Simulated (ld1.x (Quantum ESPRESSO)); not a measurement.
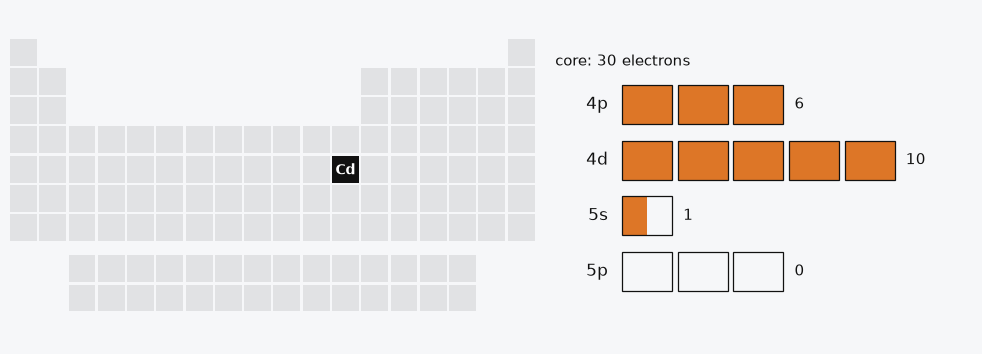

Figure 1. Left, the place of cadmium in the periodic table; right, the valence shells of the reference configuration: a box for each of the 2l + 1 orbitals, shaded by the share of the shell that is filled, with the electron count at the right.

## Pseudopotential generation: Cd (part 1 of 2)

System: cadmium (Cd, Z = 48), core [Ar] 3d10 4s2, reference valence 4p6 4d10 5s1 5p0 (an ion of charge +1), valence charge 18.
Method: ultrasoft potential, PBEsol, fully relativistic, made with ld1.x (Quantum ESPRESSO) 7.5.

### Input file
```
 &input
   title='Cd', zed=48., rel=2, dft='PBESOL', iswitch=3,
   config='[Kr] 4d10 5s1 5p0', rel_dist='average',
   nld=5, rlderiv=2.40, eminld=-8.0, emaxld=5.0, deld=0.04
 /
 &inputp
   pseudotype=3, tm=.true., lloc=-1, rcloc=0.90,
   nlcc=.true., new_core_ps=.true.,
   which_augfun='PSQ', rmatch_augfun_nc=.true.,
   file_pseudopw='Cd.UPF', file_wfcaegen='ae.wfc', file_wfcncgen='nc.wfc', file_beta='beta', file_chi='chi', file_wfcusgen='us.wfc'
 /
6
5S  1  0   1.00   0.00  1.80  2.20  0.0
5S  1  0   0.00  -0.45  1.80  2.20  0.0
4P  2  1   6.00   0.00  1.35  1.65  0.0
5P  3  1   0.00   0.00  1.35  1.65  0.0
4D  3  2  10.00   0.00  0.75  1.05  0.0
4D  3  2   0.00   1.35  0.75  1.05  0.0
 &test
   configts(1)='4p6 4d10 5s1 5p0'
 /
```

### Input of the test run
```
 &input
   title='Cd', zed=48., rel=2, dft='PBESOL', iswitch=2,
   config='[Kr] 4d10 5s1 5p0', rel_dist='average'
 /
 &test
   file_pseudo='Cd.UPF', nconf=8,
   configts(1)='4p6 4d10 5s1 5p0',
   configts(2)='4p6 4d10 5s2 5p0',
   configts(3)='4p6 4d10 5s0 5p0',
   configts(4)='4p6 4d9 5s0 5p0',
   configts(5)='4p6 4d8 5s0 5p0',
   configts(6)='4p6 4d10 5s0 5p2',
   configts(7)='4p6 4d9 5s2 5p0',
   configts(8)='4p6 4d10 5s1.5 5p0'
 /
```

Hardware: 1 CPU thread, shared host.

Run as:
```bash
ld1.x < Cd.in > Cd.out
```

### Output
```
     Program LD1 v.7.5
     --------------------------- All-electron run ----------------------------

     Cd
     dirac relativistic calculation

     atomic number is 48.00
     dft =PBESOL   lsd =0 sic =0 latt =0  beta=0.20 tr2=1.0E-14
     Exchange-correlation= PBESOL
                           (   1   4  10   8   0   0   0)
     mesh =1239 r(mesh) =  99.86297 a.u. xmin = -7.00 dx = 0.01250
     1 Ry =  13.60569312 eV, c = 137.03599908

     n l j   nl                  e(Ry)          e(Ha)          e(eV)
     Spin orbit split results
     1 0 0.5 1S 1( 2.00)     -1948.0040      -974.0020    -26503.9445
     2 0 0.5 2S 1( 2.00)      -289.6914      -144.8457     -3941.4521
     2 1 0.5 2P 1( 2.00)      -269.7703      -134.8852     -3670.4122
     2 1 1.5 2P 1( 4.00)      -255.6363      -127.8181     -3478.1084
     3 0 0.5 3S 1( 2.00)       -54.5033       -27.2517      -741.5557
     3 1 0.5 3P 1( 2.00)       -46.5202       -23.2601      -632.9397
     3 1 1.5 3P 1( 4.00)       -43.9961       -21.9980      -598.5970
     4 0 0.5 4S 1( 2.00)        -8.4221        -4.2111      -114.5888
     4 1 0.5 4P 1( 2.00)        -5.8620        -2.9310       -79.7569
     4 1 1.5 4P 1( 4.00)        -5.4325        -2.7163       -73.9136
     3 2 1.5 3D 1( 4.00)       -29.8567       -14.9283      -406.2209
     3 2 2.5 3D 1( 6.00)       -29.3436       -14.6718      -399.2397
     4 2 1.5 4D 1( 4.00)        -1.5394        -0.7697       -20.9446
     4 2 2.5 4D 1( 6.00)        -1.4875        -0.7437       -20.2380
     5 0 0.5 5S 1( 1.00)        -0.9611        -0.4805       -13.0761
     5 1 0.5 5P 1( 0.00)        -0.5546        -0.2773        -7.5452
     5 1 1.5 5P 1( 0.00)        -0.5293        -0.2647        -7.2019
     Averaged results
     1 0     1S 1( 2.00)     -1948.0040      -974.0020    -26503.9445
     2 0     2S 1( 2.00)      -289.6914      -144.8457     -3941.4521
     2 1     2P 1( 6.00)      -260.3476      -130.1738     -3542.2097
     3 0     3S 1( 2.00)       -54.5033       -27.2517      -741.5557
     3 1     3P 1( 6.00)       -44.8374       -22.4187      -610.0445
     4 0     4S 1( 2.00)        -8.4221        -4.2111      -114.5888
     4 1     4P 1( 6.00)        -5.5757        -2.7879       -75.8614
     3 2     3D 1(10.00)       -29.5488       -14.7744      -402.0322
     4 2     4D 1(10.00)        -1.5082        -0.7541       -20.5207
     5 0     5S 1( 1.00)        -0.9611        -0.4805       -13.0761
     5 1     5P 1( 0.00)        -0.5377        -0.2689        -7.3163

     final scf error:  3.4E-15 reached in  27 iterations

     Etot =  -11186.180896 Ry,   -5593.090448 Ha, -152195.744485 eV

     Ekin =   11729.430920 Ry,    5864.715460 Ha,  159587.037607 eV
     Encl =  -27116.263071 Ry,  -13558.131535 Ha, -368935.553980 eV
     Eh   =    4504.326515 Ry,    2252.163257 Ha,   61284.484284 eV
     Exc  =    -303.675260 Ry,    -151.837630 Ha,   -4131.712397 eV

     normalization and overlap integrals

     s(1S/1S) =  1.000000  <r> =   0.0304  <r2> =    0.0013  r(max) =   0.0196
     s(2S/2S) =  1.000000  <r> =   0.1313  <r2> =    0.0204  r(max) =   0.1112
     s(2P/2P) =  1.000000  <r> =   0.1112  <r2> =    0.0152  r(max) =   0.0866
     s(2P/2P) =  1.000000  <r> =   0.1164  <r2> =    0.0165  r(max) =   0.0899
     s(3S/3S) =  1.000000  <r> =   0.3583  <r2> =    0.1470  r(max) =   0.3259
     s(3P/3P) =  1.000000  <r> =   0.3496  <r2> =    0.1422  r(max) =   0.3100
     s(3P/3P) =  1.000000  <r> =   0.3606  <r2> =    0.1510  r(max) =   0.3218
     s(4S/4S) =  1.000000  <r> =   0.8793  <r2> =    0.8765  r(max) =   0.7916
     s(4P/4P) =  1.000000  <r> =   0.9393  <r2> =    1.0113  r(max) =   0.8322
     s(4P/4P) =  1.000000  <r> =   0.9705  <r2> =    1.0801  r(max) =   0.8533
     s(3D/3D) =  1.000000  <r> =   0.3328  <r2> =    0.1319  r(max) =   0.2635
     s(3D/3D) =  1.000000  <r> =   0.3363  <r2> =    0.1345  r(max) =   0.2668
     s(4D/4D) =  1.000000  <r> =   1.2619  <r2> =    1.9263  r(max) =   0.9790
     s(4D/4D) =  1.000000  <r> =   1.2807  <r2> =    1.9864  r(max) =   0.9913
     s(5S/5S) =  1.000000  <r> =   2.6330  <r2> =    7.8949  r(max) =   2.2340
     s(5P/5P) =  1.000000  <r> =   3.3501  <r2> =   12.9170  r(max) =   2.7630
     s(5P/5P) =  1.000000  <r> =   3.4680  <r2> =   13.8265  r(max) =   2.8685

     ------------------------ End of All-electron run ------------------------

     --------------------- Generating US pseudopotential ---------------------

      Generating local potential from pseudized AE potential:
      Matching radius rcloc =   0.9000

      Local pseudo, rcloc= 0.908 Estimated cut-off energy=    29.99 Ry

      Computing core charge for nlcc:

       r > 0.59 : true rho core
      Core charge pseudized with two Bessel functions
      Integrated core pseudo-charge :  17.25

     Fully relativistic calculation: |psi|^2

     Wfc 5S LC norm =  0.99994352 SC norm =  0.00005302 missing  0.00000346

     Wfc 4P LC norm =  0.99958086 SC norm =  0.00041912 missing  0.00000002

     Wfc 4P LC norm =  0.99960352 SC norm =  0.00039643 missing  0.00000005

     Wfc 5P LC norm =  0.99996635 SC norm =  0.00003328 missing  0.00000037

     Wfc 5P LC norm =  0.99996858 SC norm =  0.00002595 missing  0.00000547

     Wfc 4D LC norm =  0.99975367 SC norm =  0.00024627 missing  0.00000006

     Wfc 4D LC norm =  0.99975987 SC norm =  0.00023883 missing  0.00000129
      Wfc-us  5S rcutus= 2.179  Estimated cut-off energy=     9.27 Ry
      Wfc-us  5S rcutus= 2.179  Estimated cut-off energy=     9.99 Ry
      Wfc-us  4P rcutus= 1.655  Estimated cut-off energy=    31.77 Ry
      Wfc-us  4P rcutus= 1.655  Estimated cut-off energy=    31.56 Ry
      Wfc-us  5P rcutus= 1.655  Estimated cut-off energy=    59.53 Ry
      Wfc-us  5P rcutus= 1.655  Estimated cut-off energy=    59.01 Ry
      Wfc-us  4D rcutus= 1.055  Estimated cut-off energy=   100.53 Ry
      Wfc-us  4D rcutus= 1.055  Estimated cut-off energy=   100.38 Ry
      Wfc-us  4D rcutus= 1.055  Estimated cut-off energy=   107.35 Ry
      Wfc-us  4D rcutus= 1.055  Estimated cut-off energy=   106.90 Ry

     Q pseudized with Bessel functions
     Expected ecutrho=     680.7719 due to l1=  2   l2=  2

     ------------------- End of pseudopotential generation -------------------

     --------------------------- All-electron run ----------------------------

     Cd
     dirac relativistic calculation

     atomic number is 48.00
     dft =PBESOL   lsd =0 sic =0 latt =0  beta=0.20 tr2=1.0E-14
     Exchange-correlation= PBESOL
                           (   1   4  10   8   0   0   0)
     mesh =1239 r(mesh) =  99.86297 a.u. xmin = -7.00 dx = 0.01250
     1 Ry =  13.60569312 eV, c = 137.03599908

     n l j   nl                  e(Ry)          e(Ha)          e(eV)
     Spin orbit split results
     1 0 0.5 1S 1( 2.00)     -1948.0040      -974.0020    -26503.9445
     2 0 0.5 2S 1( 2.00)      -289.6914      -144.8457     -3941.4521
     2 1 0.5 2P 1( 2.00)      -269.7703      -134.8852     -3670.4122
     2 1 1.5 2P 1( 4.00)      -255.6363      -127.8181     -3478.1084
     3 0 0.5 3S 1( 2.00)       -54.5033       -27.2517      -741.5557
     3 1 0.5 3P 1( 2.00)       -46.5202       -23.2601      -632.9397
     3 1 1.5 3P 1( 4.00)       -43.9961       -21.9980      -598.5970
     4 0 0.5 4S 1( 2.00)        -8.4221        -4.2111      -114.5888
     4 1 0.5 4P 1( 2.00)        -5.8620        -2.9310       -79.7569
     4 1 1.5 4P 1( 4.00)        -5.4325        -2.7163       -73.9136
     3 2 1.5 3D 1( 4.00)       -29.8567       -14.9283      -406.2209
     3 2 2.5 3D 1( 6.00)       -29.3436       -14.6718      -399.2397
     4 2 1.5 4D 1( 4.00)        -1.5394        -0.7697       -20.9446
     4 2 2.5 4D 1( 6.00)        -1.4875        -0.7437       -20.2380
     5 0 0.5 5S 1( 1.00)        -0.9611        -0.4805       -13.0761
     5 1 0.5 5P 1( 0.00)        -0.5546        -0.2773        -7.5452
     5 1 1.5 5P 1( 0.00)        -0.5293        -0.2647        -7.2019
     Averaged results
     1 0     1S 1( 2.00)     -1948.0040      -974.0020    -26503.9445
     2 0     2S 1( 2.00)      -289.6914      -144.8457     -3941.4521
     2 1     2P 1( 6.00)      -260.3476      -130.1738     -3542.2097
     3 0     3S 1( 2.00)       -54.5033       -27.2517      -741.5557
     3 1     3P 1( 6.00)       -44.8374       -22.4187      -610.0445
     4 0     4S 1( 2.00)        -8.4221        -4.2111      -114.5888
     4 1     4P 1( 6.00)        -5.5757        -2.7879       -75.8614
     3 2     3D 1(10.00)       -29.5488       -14.7744      -402.0322
     4 2     4D 1(10.00)        -1.5082        -0.7541       -20.5207
     5 0     5S 1( 1.00)        -0.9611        -0.4805       -13.0761
     5 1     5P 1( 0.00)        -0.5377        -0.2689        -7.3163

     final scf error:  3.4E-15 reached in  27 iterations

     Etot =  -11186.180896 Ry,   -5593.090448 Ha, -152195.744485 eV

     Ekin =   11729.430920 Ry,    5864.715460 Ha,  159587.037607 eV
     Encl =  -27116.263071 Ry,  -13558.131535 Ha, -368935.553980 eV
     Eh   =    4504.326515 Ry,    2252.163257 Ha,   61284.484284 eV
     Exc  =    -303.675260 Ry,    -151.837630 Ha,   -4131.712397 eV

     normalization and overlap integrals

     s(1S/1S) =  1.000000  <r> =   0.0304  <r2> =    0.0013  r(max) =   0.0196
     s(2S/2S) =  1.000000  <r> =   0.1313  <r2> =    0.0204  r(max) =   0.1112
     s(2P/2P) =  1.000000  <r> =   0.1112  <r2> =    0.0152  r(max) =   0.0866
     s(2P/2P) =  1.000000  <r> =   0.1164  <r2> =    0.0165  r(max) =   0.0899
     s(3S/3S) =  1.000000  <r> =   0.3583  <r2> =    0.1470  r(max) =   0.3259
     s(3P/3P) =  1.000000  <r> =   0.3496  <r2> =    0.1422  r(max) =   0.3100
     s(3P/3P) =  1.000000  <r> =   0.3606  <r2> =    0.1510  r(max) =   0.3218
     s(4S/4S) =  1.000000  <r> =   0.8793  <r2> =    0.8765  r(max) =   0.7916
     s(4P/4P) =  1.000000  <r> =   0.9393  <r2> =    1.0113  r(max) =   0.8322
     s(4P/4P) =  1.000000  <r> =   0.9705  <r2> =    1.0801  r(max) =   0.8533
     s(3D/3D) =  1.000000  <r> =   0.3328  <r2> =    0.1319  r(max) =   0.2635
     s(3D/3D) =  1.000000  <r> =   0.3363  <r2> =    0.1345  r(max) =   0.2668
     s(4D/4D) =  1.000000  <r> =   1.2619  <r2> =    1.9263  r(max) =   0.9790
     s(4D/4D) =  1.000000  <r> =   1.2807  <r2> =    1.9864  r(max) =   0.9913
     s(5S/5S) =  1.000000  <r> =   2.6330  <r2> =    7.8949  r(max) =   2.2340
     s(5P/5P) =  1.000000  <r> =   3.3501  <r2> =   12.9170  r(max) =   2.7630
     s(5P/5P) =  1.000000  <r> =   3.4680  <r2> =   13.8265  r(max) =   2.8685

     ------------------------ End of All-electron run ------------------------

     Computing logarithmic derivative in   2.39305
     Computing logarithmic derivative in   2.39305
     Computing the partial wave expansion
     R is outside the sphere for l=    0 j= 0.50
     R is outside the sphere for l=    0 j= 0.50
     R is outside the sphere for l=    1 j= 0.50
     R is outside the sphere for l=    1 j= 0.50
     R is outside the sphere for l=    1 j= 1.50
     R is outside the sphere for l=    1 j= 1.50
     R is outside the sphere for l=    2 j= 1.50
     R is outside the sphere for l=    2 j= 1.50
     R is outside the sphere for l=    2 j= 2.50
     R is outside the sphere for l=    2 j= 2.50

     ---------------------- Testing the pseudopotential ----------------------

     Cd
     dirac relativistic calculation

     atomic number is 48.00   valence charge is 18.00
     dft =PBESOL   lsd =0 sic =0 latt =0  beta=0.20 tr2=1.0E-14
     mesh =1239 r(mesh) =  99.86297 xmin = -7.00 dx = 0.01250

     n l  j  nl             e AE (Ry)       e PS (Ry)    De AE-PS (Ry)
     2 1 0.5 4P   1( 2.00)       -5.86202       -5.86202       -0.00000
     2 1 1.5 4P   1( 4.00)       -5.43255       -5.43255       -0.00000
     3 2 1.5 4D   1( 4.00)       -1.53940       -1.53933       -0.00007
     3 2 2.5 4D   1( 6.00)       -1.48747       -1.48752        0.00005
     1 0 0.5 5S   1( 1.00)       -0.96108       -0.96108        0.00000
     3 1 0.5 5P   1( 0.00)       -0.55456       -0.55455       -0.00001
     3 1 1.5 5P   1( 0.00)       -0.52933       -0.52933       -0.00000

     eps = 6.7E-15  iter =  5

     Etot =  -11186.180896 Ry,   -5593.090448 Ha, -152195.744485 eV
     Etotps =  -332.268663 Ry,    -166.134331 Ha,   -4520.745460 eV

     Ekin =     107.193879 Ry,      53.596940 Ha,    1458.447023 eV
     Encl =    -610.130826 Ry,    -305.065413 Ha,   -8301.252787 eV
     Ehrt =     215.501996 Ry,     107.750998 Ha,    2932.054026 eV
     Ecxc =    -105.065563 Ry,     -52.532782 Ha,   -1429.489808 eV
     (Ecc =     -73.044004 Ry,     -36.522002 Ha,    -993.814307 eV)
     Epseu=      60.231851 Ry,      30.115926 Ha,     819.496086 eV

     ---------------------- End of pseudopotential test ----------------------
```

### Output of the test run (extracts)
```
     ---------------------- Testing the pseudopotential ----------------------

     Cd
     dirac relativistic calculation

     atomic number is 48.00   valence charge is 18.00
     dft =PBESOL   lsd =0 sic =0 latt =0  beta=0.20 tr2=1.0E-14
     mesh =1239 r(mesh) =  99.86297 xmin = -7.00 dx = 0.01250

     n l  j  nl             e AE (Ry)       e PS (Ry)    De AE-PS (Ry)
     2 1 0.5 4P   1( 2.00)       -5.86202       -5.86202       -0.00000
     2 1 1.5 4P   1( 4.00)       -5.43255       -5.43255       -0.00000
     3 2 1.5 4D   1( 4.00)       -1.53940       -1.53933       -0.00007
     3 2 2.5 4D   1( 6.00)       -1.48747       -1.48752        0.00005
     1 0 0.5 5S   1( 1.00)       -0.96108       -0.96108        0.00000
     3 1 0.5 5P   1( 0.00)       -0.55456       -0.55455       -0.00001
     3 1 1.5 5P   1( 0.00)       -0.52933       -0.52933       -0.00000

     eps = 6.7E-15  iter =  5

     Etot =  -11186.180896 Ry,   -5593.090448 Ha, -152195.744485 eV
     Etotps =  -332.268663 Ry,    -166.134331 Ha,   -4520.745460 eV

     Ekin =     107.193879 Ry,      53.596940 Ha,    1458.447023 eV
     Encl =    -610.130826 Ry,    -305.065413 Ha,   -8301.252787 eV
     Ehrt =     215.501996 Ry,     107.750998 Ha,    2932.054026 eV
     Ecxc =    -105.065563 Ry,     -52.532782 Ha,   -1429.489808 eV
     (Ecc =     -73.044004 Ry,     -36.522002 Ha,    -993.814307 eV)
     Epseu=      60.231851 Ry,      30.115926 Ha,     819.496086 eV

     ---------------------- End of pseudopotential test ----------------------

     ---------------------- Testing the pseudopotential ----------------------

     Cd
     dirac relativistic calculation

     atomic number is 48.00   valence charge is 18.00
     dft =PBESOL   lsd =0 sic =0 latt =0  beta=0.20 tr2=1.0E-14
     mesh =1239 r(mesh) =  99.86297 xmin = -7.00 dx = 0.01250

     n l  j  nl             e AE (Ry)       e PS (Ry)    De AE-PS (Ry)
     2 1 0.5 4P   1( 2.00)       -5.21079       -5.20935       -0.00143
     2 1 1.5 4P   1( 4.00)       -4.78087       -4.77990       -0.00097
     3 2 1.5 4D   1( 4.00)       -0.89298       -0.89258       -0.00040
     3 2 2.5 4D   1( 6.00)       -0.84168       -0.84144       -0.00024
     1 0 0.5 5S   1( 2.00)       -0.41893       -0.41895        0.00002
     3 1 0.5 5P   1( 0.00)       -0.09341       -0.09387        0.00046
     3 1 1.5 5P   1( 0.00)       -0.08002       -0.08036        0.00034

     eps = 6.8E-15  iter = 13

     Etot =  -11186.865147 Ry,   -5593.432573 Ha, -152205.054198 eV
     Etotps =  -332.952919 Ry,    -166.476459 Ha,   -4530.055238 eV
     dEtot_ae =      -0.684251 Ry
     dEtot_ps =      -0.684256 Ry,   Delta E=       0.000005 Ry

     Ekin =     106.438550 Ry,      53.219275 Ha,    1448.170243 eV
     Encl =    -621.969718 Ry,    -310.984859 Ha,   -8462.329121 eV
     Ehrt =     226.822369 Ry,     113.411184 Ha,    3086.075539 eV
     Ecxc =    -105.500203 Ry,     -52.750101 Ha,   -1435.403386 eV
     (Ecc =     -73.044004 Ry,     -36.522002 Ha,    -993.814307 eV)
     Epseu=      61.256084 Ry,      30.628042 Ha,     833.431487 eV

     ---------------------- End of pseudopotential test ----------------------

     ---------------------- Testing the pseudopotential ----------------------

     Cd
     dirac relativistic calculation

     atomic number is 48.00   valence charge is 18.00
     dft =PBESOL   lsd =0 sic =0 latt =0  beta=0.20 tr2=1.0E-14
     mesh =1239 r(mesh) =  99.86297 xmin = -7.00 dx = 0.01250

     n l  j  nl             e AE (Ry)       e PS (Ry)    De AE-PS (Ry)
     2 1 0.5 4P   1( 2.00)       -6.60135       -6.60320        0.00185
     2 1 1.5 4P   1( 4.00)       -6.17218       -6.17340        0.00123
     3 2 1.5 4D   1( 4.00)       -2.26862       -2.26913        0.00051
     3 2 2.5 4D   1( 6.00)       -2.21576       -2.21635        0.00060
     1 0 0.5 5S   1( 0.00)       -1.55984       -1.56001        0.00018
     3 1 0.5 5P   1( 0.00)       -1.08568       -1.08432       -0.00136
     3 1 1.5 5P   1( 0.00)       -1.04935       -1.04829       -0.00106

     eps = 9.3E-15  iter =  8

     Etot =  -11184.924290 Ry,   -5592.462145 Ha, -152178.647487 eV
     Etotps =  -331.011987 Ry,    -165.505993 Ha,   -4503.647512 eV
     dEtot_ae =       1.256606 Ry
     dEtot_ps =       1.256676 Ry,   Delta E=      -0.000070 Ry

     Ekin =     108.315673 Ry,      54.157837 Ha,    1473.709814 eV
     Encl =    -596.632070 Ry,    -298.316035 Ha,   -8117.592851 eV
     Ehrt =     203.329680 Ry,     101.664840 Ha,    2766.441230 eV
     Ecxc =    -104.592622 Ry,     -52.296311 Ha,   -1423.055113 eV
     (Ecc =     -73.044004 Ry,     -36.522002 Ha,    -993.814307 eV)
     Epseu=      58.567351 Ry,      29.283676 Ha,     796.849408 eV

     ---------------------- End of pseudopotential test ----------------------
```

(Continued in part 2.) Outcome of the run: generated, but the overlap operator is not positive, so unusable.

Timing: the run behind this took 2 s on one thread (processor not recorded).
